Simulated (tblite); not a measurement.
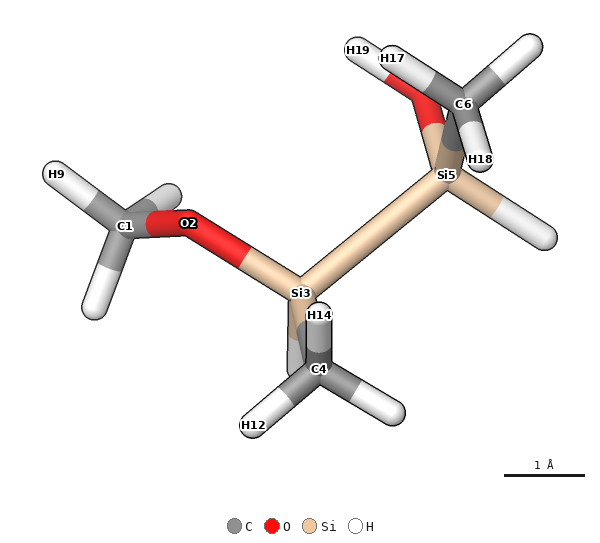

**Figure 1.** The structure as given in the input (stick view, seen at a tilt; atoms are numbered from 1 in the order of the input).

## Geometry relaxation, with input and output: C3H12O2Si2 (part 1 of 2)

C3H12O2Si2, computed with GFN2-xTB geometry optimisation, gas phase (tblite 0.8.0).

**Input**
```
{"job": {"xc": "GFN2-xTB", "basis": "xTB", "kind": "relax"}, "charge": 0, "multiplicity": 1}
C     -2.499400     0.154300     1.351700
O     -1.468800    -0.540100     0.682900
Si    -0.695000     0.188200    -0.599100
C     -0.492600    -0.926800    -2.061600
Si     1.436400     0.900000     0.113600
C      2.512100    -0.598500     0.221900
O      1.297400     1.700300     1.560900
H     -2.137900     1.101300     1.788400
H     -2.869500    -0.473600     2.172000
H     -3.350200     0.349100     0.677700
H     -1.505600     1.380600    -0.998500
H     -1.466200    -1.278100    -2.425300
H      0.016400    -0.429500    -2.868100
H      0.094100    -1.823700    -1.791500
H      1.988000     1.852500    -0.895700
H      3.522200    -0.325100     0.566000
H      2.119200    -1.318100     0.945600
H      2.608800    -1.106200    -0.743000
H      0.880900     1.202900     2.294600
```

The first line tells a small driver script what to run in tblite; the rest is the geometry in Å.

Machine: 1 CPU thread, shared host.

Launched with:
```bash
OMP_NUM_THREADS=1 python <driver script> task.json out
```

**What the program printed**
```
step      E/eV     max force
  0    -658.25647    1.890
  1    -658.38816    0.658
  2    -658.42053    0.396
  3    -658.43903    0.317
  4    -658.45017    0.361
  5    -658.46336    0.264
  6    -658.47511    0.382
  7    -658.48994    0.344
  8    -658.50375    0.272
  9    -658.51450    0.207
 10    -658.52048    0.171
 11    -658.52410    0.159
 12    -658.52810    0.151
 13    -658.53299    0.153
 14    -658.53741    0.127
 15    -658.54028    0.117
 16    -658.54220    0.112
 17    -658.54443    0.116
 18    -658.54727    0.119
 19    -658.54991    0.113
 20    -658.55200    0.097
 21    -658.55404    0.121
 22    -658.55652    0.146
 23    -658.55942    0.130
 24    -658.56199    0.112
 25    -658.56384    0.100
 26    -658.56550    0.099
 27    -658.56732    0.109
 28    -658.56892    0.085
 29    -658.57005    0.060
 30    -658.57088    0.066
 31    -658.57170    0.077
 32    -658.57264    0.081
 33    -658.57364    0.077
 34    -658.57466    0.075
 35    -658.57579    0.085
 36    -658.57702    0.084
 37    -658.57808    0.073
 38    -658.57884    0.067
 39    -658.57942    0.055
 40    -658.57997    0.056
 41    -658.58057    0.071
 42    -658.58120    0.070
 43    -658.58208    0.082
 44    -658.58364    0.093
 45    -658.58531    0.100
 46    -658.58687    0.122
 47    -658.58840    0.116
 48    -658.59015    0.119
 49    -658.59204    0.123
 50    -658.59396    0.117
 51    -658.59596    0.118
 52    -658.59826    0.109
 53    -658.59992    0.204
 54    -658.60234    0.144
 55    -658.60434    0.080
 56    -658.60599    0.090
 57    -658.60690    0.081
 58    -658.60877    0.109
 59    -658.61003    0.089
 60    -658.61086    0.103
 61    -658.61163    0.078
 62    -658.61277    0.075
 63    -658.61482    0.088
 64    -658.61672    0.156
 65    -658.61824    0.122
 66    -658.61925    0.234
 67    -658.62040    0.112
 68    -658.62173    0.115
 69    -658.62254    0.503
 70    -658.62552    0.095
 71    -658.62744    0.087
 72    -658.61519    1.197
 73    -658.63147    0.113
 74    -658.63379    0.102
 75    -658.50120    2.743
 76    -658.63640    0.105
 77    -658.63830    0.105
 78    -658.62360    1.279
 79    -658.64246    0.108
 80    -658.64443    0.141
 81    -658.64540    0.553
 82    -658.64751    0.227
 83    -658.64859    0.198
 84    -658.65551    0.256
 85    -658.65803    0.128
 86    -658.66012    0.124
 87    -658.66263    0.125
 88    -658.66553    0.079
 89    -658.66661    0.271
 90    -658.66761    0.082
 91    -658.66873    0.077
 92    -658.67104    0.075
 93    -658.67173    0.068
 94    -658.67337    0.083
 95    -658.67456    0.082
 96    -658.67630    0.064
 97    -658.67752    0.075
 98    -658.67847    0.086
 99    -658.67925    0.092
100    -658.68002    0.094
101    -658.68065    0.064
102    -658.68104    0.054
103    -658.68128    0.033
104    -658.68128    0.033
105    -658.68137    0.029
106    -658.68182    0.036
107    -658.68191    0.038
108    -658.68227    0.036
109    -658.68248    0.035
110    -658.68272    0.034
111    -658.68287    0.031
112    -658.68299    0.025
113    -658.68312    0.028
114    -658.68327    0.033
115    -658.68342    0.028
116    -658.68353    0.022
117    -658.68362    0.023
118    -658.68371    0.024
119    -658.68382    0.029
120    -658.68397    0.032
121    -658.68418    0.038
122    -658.68446    0.036
123    -658.68480    0.047
124    -658.68516    0.042
125    -658.68543    0.032
126    -658.68565    0.032
127    -658.68590    0.034
128    -658.68625    0.045
129    -658.68667    0.051
130    -658.68706    0.050
131    -658.68737    0.045
132    -658.68759    0.042
133    -658.68777    0.040
134    -658.68796    0.029
135    -658.68827    0.024
136    -658.68838    0.024
137    -658.68852    0.030
138    -658.68867    0.034
139    -658.68894    0.032
140    -658.68919    0.030
141    -658.68932    0.021
142    -658.68939    0.022
143    -658.68947    0.026
144    -658.68958    0.033
145    -658.68976    0.031
146    -658.68989    0.028
147    -658.68998    0.025
148    -658.69007    0.028
149    -658.69017    0.032
150    -658.69025    0.024
151    -658.69030    0.018
152    -658.69035    0.019
153    -658.69042    0.028
154    -658.69050    0.032
155    -658.69057    0.025
156    -658.69060    0.017
157    -658.69063    0.013
158    -658.69065    0.014
159    -658.69068    0.011
160    -658.69069    0.009
161    -658.69071    0.009
162    -658.69072    0.013
163    -658.69074    0.016
164    -658.69077    0.015
165    -658.69079    0.012
166    -658.69080    0.009
167    -658.69081    0.011
168    -658.69082    0.011
169    -658.69084    0.010
170    -658.69085    0.010
171    -658.69086    0.009
172    -658.69087    0.012
173    -658.69088    0.011
174    -658.69089    0.007
175    -658.69090    0.006
176    -658.69091    0.008
177    -658.69091    0.008
178    -658.69092    0.004
179    -658.69092    0.003
```

**Trajectory as extended XYZ (Å, eV, eV/Å), 12 frames, from step=0 to step=179**
```
19
Properties=species:S:1:pos:R:3:forces:R:3 step=0 energy=-658.25647
C    -2.4994    0.1543    1.3517   -0.1370  -0.2700   0.2190
O    -1.4688   -0.5401    0.6829   -0.4040   0.6240  -0.2950
Si   -0.6950    0.1882   -0.5991    0.5690   1.1830   1.0910
C    -0.4926   -0.9268   -2.0616   -0.3300  -1.4020  -0.2860
Si    1.4364    0.9000    0.1136   -1.5300   1.0480  -0.3620
C     2.5121   -0.5985    0.2219    1.1800  -0.8380   0.3060
O     1.2974    1.7003    1.5609   -0.2040  -0.7650   0.2420
H    -2.1379    1.1013    1.7884   -0.1060  -0.2740  -0.3010
H    -2.8695   -0.4736    2.1720    0.1620  -0.0050  -0.1370
H    -3.3502    0.3491    0.6777    0.3660   0.0740   0.1840
H    -1.5056    1.3806   -0.9985   -0.0060  -0.3280  -0.0050
H    -1.4662   -1.2781   -2.4253    0.3290   0.0130  -0.0590
H     0.0164   -0.4295   -2.8681    0.0920   0.1210  -0.1500
H     0.0941   -1.8237   -1.7915   -0.3020   0.4210  -0.2160
H     1.9880    1.8525   -0.8957   -0.0080  -0.1100   0.5700
H     3.5222   -0.3251    0.5660   -0.2610  -0.2560  -0.1850
H     2.1192   -1.3181    0.9456    0.0900   0.0260  -0.1810
H     2.6088   -1.1062   -0.7430    0.0100   0.1410   0.3260
H     0.8809    1.2029    2.2946    0.4910   0.5980  -0.7600
19
Properties=species:S:1:pos:R:3:forces:R:3 step=16 energy=-658.54220
C    -2.5317    0.1423    1.3630   -0.0080  -0.0080   0.0090
O    -1.5501   -0.4426    0.5606   -0.0330  -0.0080  -0.0060
Si   -0.6984    0.2797   -0.6494   -0.0010   0.0110   0.0370
C    -0.5397   -0.9692   -2.0677    0.0060  -0.0310  -0.0080
Si    1.4069    0.9026    0.0966   -0.0350  -0.0070   0.0160
C     2.5569   -0.6230    0.2328    0.0220   0.0070   0.0350
O     1.3411    1.6995    1.5280    0.0050  -0.0090   0.0010
H    -2.1695    1.0670    1.8222   -0.0130  -0.0190  -0.0200
H    -2.8098   -0.5596    2.1510    0.0720  -0.0500  -0.0210
H    -3.4230    0.3709    0.7728    0.0260   0.0380   0.0070
H    -1.5631    1.3741   -1.1342    0.0420   0.0830  -0.0630
H    -1.4919   -1.3241   -2.4454   -0.0750   0.0250   0.0240
H    -0.0155   -0.4952   -2.8910    0.0160  -0.0150  -0.0290
H     0.0347   -1.8411   -1.7767    0.0340  -0.0490   0.0340
H     2.0639    1.9600   -0.6810   -0.0070  -0.0740   0.0020
H     3.5488   -0.3480    0.5772    0.0640   0.0740  -0.0070
H     2.1800   -1.3600    0.9378   -0.1010  -0.0020   0.0180
H     2.6763   -1.1313   -0.7191   -0.0300   0.0650  -0.0320
H     0.9743    1.3073    2.3151    0.0170  -0.0300   0.0030
19
Properties=species:S:1:pos:R:3:forces:R:3 step=32 energy=-658.57264
C    -2.5236    0.1176    1.3507   -0.0110   0.0220   0.0160
O    -1.6447   -0.3896    0.4003   -0.0260  -0.0620  -0.0010
Si   -0.6915    0.3381   -0.7123    0.0310  -0.0350  -0.0150
C    -0.5712   -1.0017   -2.0507    0.0100  -0.0350  -0.0420
Si    1.3883    0.9267    0.1249    0.0190  -0.0210   0.0130
C     2.5468   -0.5892    0.2580    0.0110   0.0010  -0.0190
O     1.3152    1.7082    1.5666   -0.0300  -0.0260  -0.0190
H    -2.1207    1.0025    1.8487    0.0450   0.0220   0.0080
H    -2.7114   -0.6585    2.0955    0.0090   0.0000   0.0000
H    -3.4707    0.3898    0.8780   -0.0100   0.0160   0.0090
H    -1.4231    1.4825   -1.2953   -0.0190   0.0280   0.0020
H    -1.5516   -1.3280   -2.3864    0.0180   0.0250   0.0150
H    -0.0402   -0.6127   -2.9136    0.0160  -0.0140   0.0000
H    -0.0380   -1.8844   -1.7089   -0.0070   0.0400   0.0200
H     2.0914    1.9496   -0.6590   -0.0400   0.0050   0.0360
H     3.5342   -0.3001    0.6139   -0.0540  -0.0390  -0.0010
H     2.1662   -1.3602    0.9271    0.0010   0.0770  -0.0240
H     2.6742   -1.0491   -0.7182    0.0240   0.0010   0.0320
H     1.0605    1.2679    2.3732    0.0140  -0.0050  -0.0310
19
Properties=species:S:1:pos:R:3:forces:R:3 step=48 energy=-658.59015
C    -2.4618    0.1421    1.3515   -0.0140  -0.0240   0.0230
O    -1.7570   -0.3840    0.2731    0.0030  -0.0150   0.0380
Si   -0.7208    0.3362   -0.7671   -0.0250  -0.0500  -0.0640
C    -0.5640   -1.0417   -2.0647    0.0020  -0.0090  -0.0500
Si    1.3359    0.9354    0.1135   -0.0250  -0.0100   0.0460
C     2.5202   -0.5534    0.2630    0.0280  -0.0530   0.0080
O     1.2116    1.6491    1.5864   -0.0390   0.0450   0.0320
H    -1.9246    0.9674    1.8253   -0.0070  -0.0070   0.0010
H    -2.6185   -0.6559    2.0799    0.0220   0.0040   0.0420
H    -3.4398    0.5022    1.0194    0.0430   0.0440  -0.0070
H    -1.4168    1.5175   -1.3321    0.0330  -0.0610  -0.0650
H    -1.5397   -1.3474   -2.4337    0.0620   0.0170   0.0050
H     0.0191   -0.6934   -2.9123   -0.0280   0.0040   0.0220
H    -0.0703   -1.9309   -1.6764   -0.0530   0.1050   0.0190
H     2.0078    2.0091   -0.6245    0.0130   0.0120   0.0050
H     3.4808   -0.2611    0.6819   -0.0390  -0.0130   0.0140
H     2.0963   -1.3213    0.9077    0.0460  -0.0140   0.0120
H     2.7167   -1.0195   -0.6970   -0.0260   0.0410  -0.0220
H     1.1153    1.1589    2.3986    0.0060  -0.0180  -0.0580
```

Cost: the GFN2-xTB geometry optimisation behind this (19 atoms in its input) took 1.5 s of wall time on one thread of Arm Neoverse V1. The machine was shared with other jobs, which can slow a run.
